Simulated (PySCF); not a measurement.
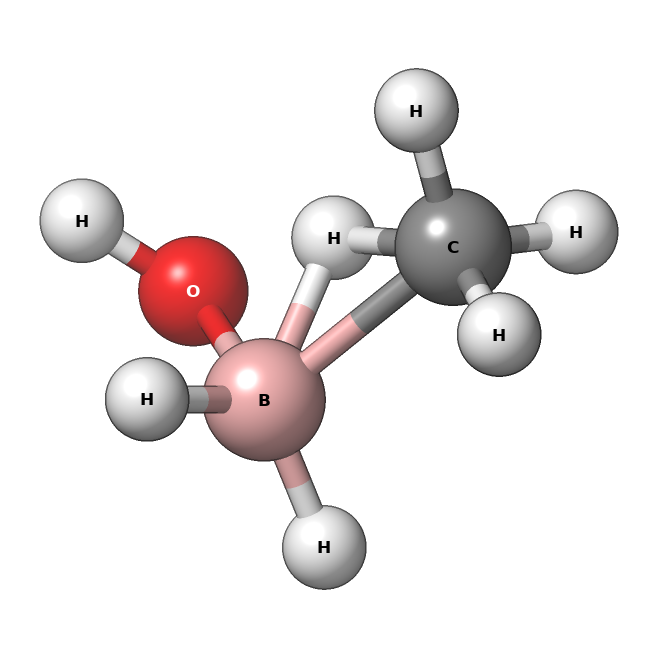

Simulated data, not a measurement (program: PySCF).

Geometry: start.

### What is the molecular formula?

CH₇BO, 10 atoms: 1 carbon, 7 hydrogen, 1 boron and 1 oxygen.

### Count the bonded pairs by element.

4 C–H, 3 B–H, 1 B–O, 1 C–B, 1 O–H. Sticks follow a distance rule.

The PBE0-D4/def2-SVP run behind this (10 atoms in its input) took 2 min of wall time on 4 threads of Intel Xeon at 2.5 GHz. The host was shared with other jobs.
